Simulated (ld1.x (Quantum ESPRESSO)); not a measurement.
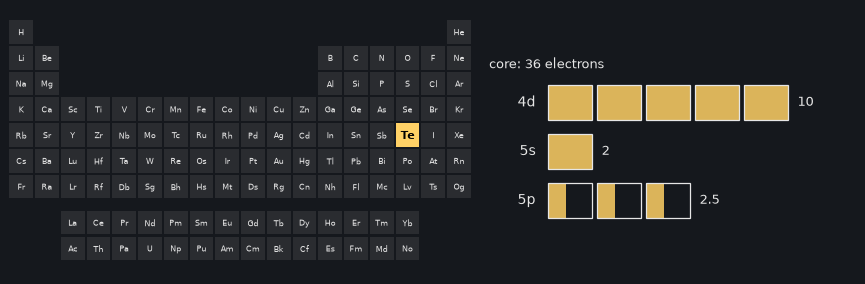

Left, the place of tellurium in the periodic table; right, the valence shells of the reference configuration: a box for each of the 2l + 1 orbitals, shaded by the share of the shell that is filled, with the electron count at the right.

**Te: pseudopotential generation (part 1 of 2)**

System: tellurium (Te, Z = 52), core [Kr], reference valence 4d10 5s2 5p2.5 (an ion of charge +1.5), valence charge 16.
Method: TM potential, PBE, non-relativistic, made with ld1.x (Quantum ESPRESSO) 7.5.

### The input
```
 &input
   title='Te', zed=52., rel=0, dft='PBE', iswitch=3,
   config='[Kr] 4d10 5s2 5p2.5',
   nld=3, rlderiv=1.80, eminld=-6.0, emaxld=5.0, deld=0.02
 /
 &inputp
   pseudotype=2, tm=.true., lloc=-1, rcloc=1.50,
   nlcc=.false.,
   file_pseudopw='Te.UPF', file_wfcaegen='ae.wfc', file_wfcncgen='nc.wfc', file_beta='beta', file_chi='chi'
 /
3
5S  1  0   2.00   0.00  1.60  1.60  0.0
5P  2  1   2.50   0.00  1.65  1.65  0.0
4D  3  2  10.00   0.00  0.90  0.90  0.0
 &test
   configts(1)='4d10 5s2 5p2.5'
 /
```

### Input of the test run
```
 &input
   title='Te', zed=52., rel=0, dft='PBE', iswitch=2,
   config='[Kr] 4d10 5s2 5p2.5'
 /
 &test
   file_pseudo='Te.UPF', nconf=8,
   configts(1)='4d10 5s2 5p2.5',
   configts(2)='4d10 5s2 5p4',
   configts(3)='4d10 5s2 5p3',
   configts(4)='4d10 5s2 5p2',
   configts(5)='4d9 5s2 5p4',
   configts(6)='4d9 5s2 5p5',
   configts(7)='4d10 5s2 5p4.3',
   configts(8)='4d10 5s1 5p5'
 /
```

Hardware: 1 CPU thread, shared host.

Run as:
```bash
ld1.x < Te.in > Te.out
```

### The program's output
```
     Program LD1 v.7.5
     --------------------------- All-electron run ----------------------------

     Te

     atomic number is 52.00
     dft =PBE   lsd =0 sic =0 latt =0  beta=0.20 tr2=1.0E-14
     Exchange-correlation= PBE
                           (   1   4   3   4   0   0   0)
     mesh =1245 r(mesh) =  99.36066 a.u. xmin = -7.00 dx = 0.01250
     1 Ry =  13.60569312 eV

     n l     nl                  e(Ry)          e(Ha)          e(eV)
     1 0     1S 1( 2.00)     -2235.1197     -1117.5598    -30410.3526
     2 0     2S 1( 2.00)      -335.3633      -167.6816     -4562.8499
     2 1     2P 1( 6.00)      -314.7573      -157.3786     -4282.4912
     3 0     3S 1( 2.00)       -67.3933       -33.6966      -916.9323
     3 1     3P 1( 6.00)       -58.7838       -29.3919      -799.7942
     4 0     4S 1( 2.00)       -12.2074        -6.1037      -166.0906
     4 1     4P 1( 6.00)        -9.2441        -4.6221      -125.7725
     3 2     3D 1(10.00)       -42.7951       -21.3976      -582.2576
     4 2     4D 1(10.00)        -4.2373        -2.1186       -57.6509
     5 0     5S 1( 2.00)        -1.9560        -0.9780       -26.6122
     5 1     5P 1( 2.50)        -1.3140        -0.6570       -17.8773

     final scf error:  5.6E-15 reached in  36 iterations

     Etot =  -13226.245369 Ry,   -6613.122685 Ha, -179952.235663 eV

     Ekin =   13221.344886 Ry,    6610.672443 Ha,  179885.561191 eV
     Encl =  -31362.997273 Ry,  -15681.498636 Ha, -426715.316307 eV
     Eh   =    5256.133855 Ry,    2628.066927 Ha,   71513.344241 eV
     Exc  =    -340.726837 Ry,    -170.363419 Ha,   -4635.824788 eV

     normalization and overlap integrals

     s(1S/1S) =  1.000000  <r> =   0.0292  <r2> =    0.0011  r(max) =   0.0195
     s(2S/2S) =  1.000000  <r> =   0.1260  <r2> =    0.0186  r(max) =   0.1066
     s(2P/2P) =  1.000000  <r> =   0.1074  <r2> =    0.0140  r(max) =   0.0841
     s(3S/3S) =  1.000000  <r> =   0.3357  <r2> =    0.1286  r(max) =   0.3046
     s(3P/3P) =  1.000000  <r> =   0.3263  <r2> =    0.1233  r(max) =   0.2934
     s(4S/4S) =  1.000000  <r> =   0.7946  <r2> =    0.7131  r(max) =   0.7307
     s(4P/4P) =  1.000000  <r> =   0.8336  <r2> =    0.7919  r(max) =   0.7492
     s(3D/3D) =  1.000000  <r> =   0.2970  <r2> =    0.1043  r(max) =   0.2372
     s(4D/4D) =  1.000000  <r> =   0.9619  <r2> =    1.0850  r(max) =   0.8076
     s(5S/5S) =  1.000000  <r> =   2.0801  <r2> =    4.8697  r(max) =   1.8427
     s(5P/5P) =  1.000000  <r> =   2.4289  <r2> =    6.6860  r(max) =   2.0881

     ------------------------ End of All-electron run ------------------------

     --------------------- Generating NC pseudopotential ---------------------

      Generating local potential from pseudized AE potential:
      Matching radius rcloc =   1.5000

      Local pseudo, rcloc= 1.490 Estimated cut-off energy=    10.89 Ry

      Wfc   5S  rcut= 1.606  Using Troullier-Martins method

      Wfc   5P  rcut= 1.647  Using Troullier-Martins method

      Wfc   4D  rcut= 0.904  Using Troullier-Martins method

     ------------------- End of pseudopotential generation -------------------

     --------------------------- All-electron run ----------------------------

     Te

     atomic number is 52.00
     dft =PBE   lsd =0 sic =0 latt =0  beta=0.20 tr2=1.0E-14
     Exchange-correlation= PBE
                           (   1   4   3   4   0   0   0)
     mesh =1245 r(mesh) =  99.36066 a.u. xmin = -7.00 dx = 0.01250
     1 Ry =  13.60569312 eV

     n l     nl                  e(Ry)          e(Ha)          e(eV)
     1 0     1S 1( 2.00)     -2235.1197     -1117.5598    -30410.3526
     2 0     2S 1( 2.00)      -335.3633      -167.6816     -4562.8499
     2 1     2P 1( 6.00)      -314.7573      -157.3786     -4282.4912
     3 0     3S 1( 2.00)       -67.3933       -33.6966      -916.9323
     3 1     3P 1( 6.00)       -58.7838       -29.3919      -799.7942
     4 0     4S 1( 2.00)       -12.2074        -6.1037      -166.0906
     4 1     4P 1( 6.00)        -9.2441        -4.6221      -125.7725
     3 2     3D 1(10.00)       -42.7951       -21.3976      -582.2576
     4 2     4D 1(10.00)        -4.2373        -2.1186       -57.6509
     5 0     5S 1( 2.00)        -1.9560        -0.9780       -26.6122
     5 1     5P 1( 2.50)        -1.3140        -0.6570       -17.8773

     final scf error:  5.6E-15 reached in  36 iterations

     Etot =  -13226.245369 Ry,   -6613.122685 Ha, -179952.235663 eV

     Ekin =   13221.344886 Ry,    6610.672443 Ha,  179885.561191 eV
     Encl =  -31362.997273 Ry,  -15681.498636 Ha, -426715.316307 eV
     Eh   =    5256.133855 Ry,    2628.066927 Ha,   71513.344241 eV
     Exc  =    -340.726837 Ry,    -170.363419 Ha,   -4635.824788 eV

     normalization and overlap integrals

     s(1S/1S) =  1.000000  <r> =   0.0292  <r2> =    0.0011  r(max) =   0.0195
     s(2S/2S) =  1.000000  <r> =   0.1260  <r2> =    0.0186  r(max) =   0.1066
     s(2P/2P) =  1.000000  <r> =   0.1074  <r2> =    0.0140  r(max) =   0.0841
     s(3S/3S) =  1.000000  <r> =   0.3357  <r2> =    0.1286  r(max) =   0.3046
     s(3P/3P) =  1.000000  <r> =   0.3263  <r2> =    0.1233  r(max) =   0.2934
     s(4S/4S) =  1.000000  <r> =   0.7946  <r2> =    0.7131  r(max) =   0.7307
     s(4P/4P) =  1.000000  <r> =   0.8336  <r2> =    0.7919  r(max) =   0.7492
     s(3D/3D) =  1.000000  <r> =   0.2970  <r2> =    0.1043  r(max) =   0.2372
     s(4D/4D) =  1.000000  <r> =   0.9619  <r2> =    1.0850  r(max) =   0.8076
     s(5S/5S) =  1.000000  <r> =   2.0801  <r2> =    4.8697  r(max) =   1.8427
     s(5P/5P) =  1.000000  <r> =   2.4289  <r2> =    6.6860  r(max) =   2.0881

     ------------------------ End of All-electron run ------------------------

     Computing logarithmic derivative in   1.80855
     Computing logarithmic derivative in   1.80855
     Computing the partial wave expansion
     R is outside the sphere for l=    0 j= 0.00
     R is outside the sphere for l=    1 j= 0.00
     R is outside the sphere for l=    2 j= 0.00

     ---------------------- Testing the pseudopotential ----------------------

     Te

     atomic number is 52.00   valence charge is 16.00
     dft =PBE   lsd =0 sic =0 latt =0  beta=0.20 tr2=1.0E-14
     mesh =1245 r(mesh) =  99.36066 xmin = -7.00 dx = 0.01250

     n l     nl             e AE (Ry)        e PS (Ry)    De AE-PS (Ry)
     3 2     4D   1(10.00)       -4.23726       -4.23726       -0.00000
     1 0     5S   1( 2.00)       -1.95596       -1.95596       -0.00000
     2 1     5P   1( 2.50)       -1.31396       -1.31396       -0.00000

     eps = 5.7E-15  iter = 11

     Etot =  -13226.245369 Ry,   -6613.122685 Ha, -179952.235663 eV
     Etotps =  -188.636942 Ry,     -94.318471 Ha,   -2566.536340 eV

     Ekin =     130.813644 Ry,      65.406822 Ha,    1779.810295 eV
     Encl =    -407.482715 Ry,    -203.741358 Ha,   -5544.084778 eV
     Ehrt =     144.795239 Ry,      72.397619 Ha,    1970.039585 eV
     Ecxc =     -19.099626 Ry,      -9.549813 Ha,    -259.863645 eV
     Epseu=     -37.663483 Ry,     -18.831742 Ha,    -512.437797 eV

     ---------------------- End of pseudopotential test ----------------------
```

### Output of the test run (extracts)
```
     ---------------------- Testing the pseudopotential ----------------------

     Te

     atomic number is 52.00   valence charge is 16.00
     dft =PBE   lsd =0 sic =0 latt =0  beta=0.20 tr2=1.0E-14
     mesh =1245 r(mesh) =  99.36066 xmin = -7.00 dx = 0.01250

     n l     nl             e AE (Ry)        e PS (Ry)    De AE-PS (Ry)
     3 2     4D   1(10.00)       -4.23726       -4.23726       -0.00000
     1 0     5S   1( 2.00)       -1.95596       -1.95596       -0.00000
     2 1     5P   1( 2.50)       -1.31396       -1.31396       -0.00000

     eps = 2.1E-15  iter =  9

     Etot =  -13226.245370 Ry,   -6613.122685 Ha, -179952.235669 eV
     Etotps =  -188.636941 Ry,     -94.318471 Ha,   -2566.536333 eV

     Ekin =     130.813645 Ry,      65.406822 Ha,    1779.810304 eV
     Encl =    -407.482715 Ry,    -203.741358 Ha,   -5544.084778 eV
     Ehrt =     144.795239 Ry,      72.397619 Ha,    1970.039584 eV
     Ecxc =     -19.099626 Ry,      -9.549813 Ha,    -259.863645 eV
     Epseu=     -37.663483 Ry,     -18.831742 Ha,    -512.437798 eV

     ---------------------- End of pseudopotential test ----------------------

     ---------------------- Testing the pseudopotential ----------------------

     Te

     atomic number is 52.00   valence charge is 16.00
     dft =PBE   lsd =0 sic =0 latt =0  beta=0.20 tr2=1.0E-14
     mesh =1245 r(mesh) =  99.36066 xmin = -7.00 dx = 0.01250

     n l     nl             e AE (Ry)        e PS (Ry)    De AE-PS (Ry)
     3 2     4D   1(10.00)       -3.21292       -3.23416        0.02123  !
     1 0     5S   1( 2.00)       -1.02581       -1.02982        0.00401
     2 1     5P   1( 4.00)       -0.44232       -0.44516        0.00284

     eps = 2.9E-15  iter = 19

     Etot =  -13227.543354 Ry,   -6613.771677 Ha, -179969.895649 eV
     Etotps =  -189.937706 Ry,     -94.968853 Ha,   -2584.234143 eV
     dEtot_ae =      -1.297985 Ry
     dEtot_ps =      -1.300765 Ry,   Delta E=       0.002780 Ry

     Ekin =     131.360422 Ry,      65.680211 Ha,    1787.249583 eV
     Encl =    -423.456170 Ry,    -211.728085 Ha,   -5761.414701 eV
     Ehrt =     159.727203 Ry,      79.863601 Ha,    2173.199306 eV
     Ecxc =     -19.880719 Ry,      -9.940360 Ha,    -270.490966 eV
     Epseu=     -37.688441 Ry,     -18.844221 Ha,    -512.777366 eV

     ---------------------- End of pseudopotential test ----------------------

     ---------------------- Testing the pseudopotential ----------------------

     Te

     atomic number is 52.00   valence charge is 16.00
     dft =PBE   lsd =0 sic =0 latt =0  beta=0.20 tr2=1.0E-14
     mesh =1245 r(mesh) =  99.36066 xmin = -7.00 dx = 0.01250

     n l     nl             e AE (Ry)        e PS (Ry)    De AE-PS (Ry)
     3 2     4D   1(10.00)       -3.87179       -3.88067        0.00889  !
     1 0     5S   1( 2.00)       -1.62872       -1.63079        0.00208
     2 1     5P   1( 3.00)       -1.00679       -1.00831        0.00152

     eps = 3.9E-15  iter = 27

     Etot =  -13226.824949 Ry,   -6613.412475 Ha, -179960.121250 eV
     Etotps =  -189.216922 Ry,     -94.608461 Ha,   -2574.427368 eV
     dEtot_ae =      -0.579580 Ry
     dEtot_ps =      -0.579980 Ry,   Delta E=       0.000401 Ry

     Ekin =     131.023256 Ry,      65.511628 Ha,    1782.662216 eV
     Encl =    -413.163436 Ry,    -206.581718 Ha,   -5621.374925 eV
     Ehrt =     149.938077 Ry,      74.969039 Ha,    2040.011466 eV
     Ecxc =     -19.376164 Ry,      -9.688082 Ha,    -263.626140 eV
     Epseu=     -37.638655 Ry,     -18.819327 Ha,    -512.099984 eV

     ---------------------- End of pseudopotential test ----------------------

     ---------------------- Testing the pseudopotential ----------------------

     Te

     atomic number is 52.00   valence charge is 16.00
     dft =PBE   lsd =0 sic =0 latt =0  beta=0.20 tr2=1.0E-14
     mesh =1245 r(mesh) =  99.36066 xmin = -7.00 dx = 0.01250

     n l     nl             e AE (Ry)        e PS (Ry)    De AE-PS (Ry)
     3 2     4D   1(10.00)       -4.62334       -4.61314       -0.01020  !
     1 0     5S   1( 2.00)       -2.29724       -2.29447       -0.00277
     2 1     5P   1( 2.00)       -1.63482       -1.63293       -0.00189

     eps = 9.1E-15  iter = 20

     Etot =  -13225.508705 Ry,   -6612.754353 Ha, -179942.212839 eV
     Etotps =  -187.900743 Ry,     -93.950372 Ha,   -2556.519852 eV
     dEtot_ae =       0.736664 Ry
     dEtot_ps =       0.736198 Ry,   Delta E=       0.000467 Ry

     Ekin =     130.587087 Ry,      65.293544 Ha,    1776.727835 eV
     Encl =    -401.488572 Ry,    -200.744286 Ha,   -5462.530306 eV
     Ehrt =     139.551662 Ry,      69.775831 Ha,    1898.697085 eV
     Ecxc =     -18.811834 Ry,      -9.405917 Ha,    -255.948038 eV
     Epseu=     -37.739086 Ry,     -18.869543 Ha,    -513.466428 eV

     ---------------------- End of pseudopotential test ----------------------

     ---------------------- Testing the pseudopotential ----------------------

     Te

     atomic number is 52.00   valence charge is 16.00
     dft =PBE   lsd =0 sic =0 latt =0  beta=0.20 tr2=1.0E-14
     mesh =1245 r(mesh) =  99.36066 xmin = -7.00 dx = 0.01250

     n l     nl             e AE (Ry)        e PS (Ry)    De AE-PS (Ry)
     3 2     4D   1( 9.00)       -4.36798       -4.23649       -0.13149  !
     1 0     5S   1( 2.00)       -1.78094       -1.73508       -0.04587  !
     2 1     5P   1( 4.00)       -1.11379       -1.08854       -0.02524  !

     eps = 7.0E-15  iter = 32

     Etot =  -13223.765480 Ry,   -6611.882740 Ha, -179918.495055 eV
     Etotps =  -186.187797 Ry,     -93.093898 Ha,   -2533.214023 eV
     dEtot_ae =       2.479889 Ry
     dEtot_ps =       2.449145 Ry,   Delta E=       0.030745 Ry

     Ekin =     123.856485 Ry,      61.928243 Ha,    1685.153326 eV
     Encl =    -405.826857 Ry,    -202.913428 Ha,   -5521.555675 eV
     Ehrt =     145.895371 Ry,      72.947686 Ha,    1985.007652 eV
     Ecxc =     -18.860799 Ry,      -9.430400 Ha,    -256.614250 eV
     Epseu=     -31.251997 Ry,     -15.625998 Ha,    -425.205077 eV

     ---------------------- End of pseudopotential test ----------------------
```

(Continued in part 2.) Outcome of the run: generated, with a ghost state.

Timing: the calculation behind this needed 1.5 s (wall time) on one thread (processor not recorded).
